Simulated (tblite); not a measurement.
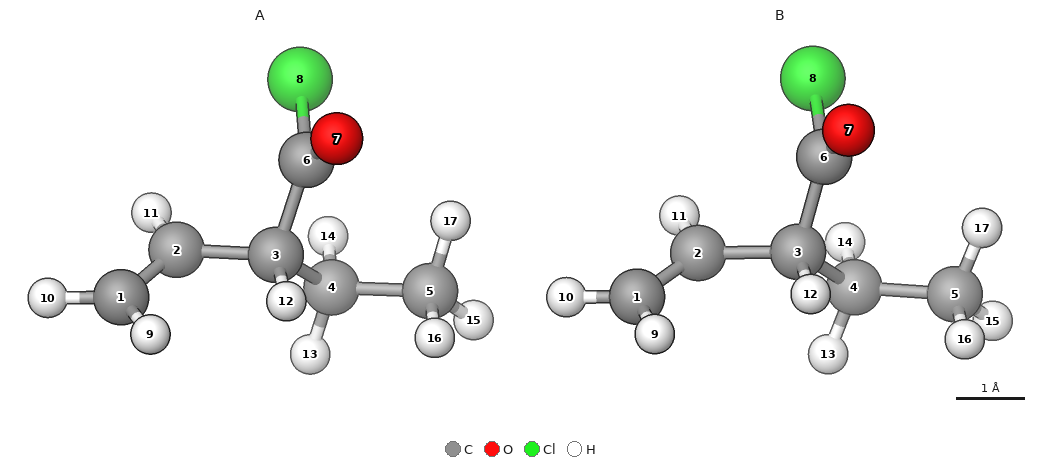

Two geometries of C6H9ClO, drawn at one scale. One is the start of a relaxation, the other its converged end. Style: ball-and-stick. Shown at a tilt.

These are results of tblite 0.8.0, GFN2-xTB geometry optimisation, gas phase, not measurements. 

Which of the two is the end point?

Answer. Structure B is the relaxed one. After 46 geometry steps the energy has fallen by 0.473 eV. The largest move after the best rigid fit is that of H9, 0.23 Å. Largest moves by element: H 0.23 Å, O 0.19 Å, Cl 0.13 Å, C 0.13 Å. Some distances before and after: C3–C4 1.498 → 1.537 Å, C6–O7 1.222 → 1.184 Å, C4–H14 1.122 → 1.091 Å, C1–H10 1.099 → 1.076 Å. Among the angles between lasting bonds that change: C1–C2–C3 114.8° → 123.7°, C3–C2–H11 123.4° → 115.1°, C6–C3–H12 113.5° → 106.4°. Cost: 0.33 s on 1 thread of Arm Neoverse V1, with other jobs on the host.
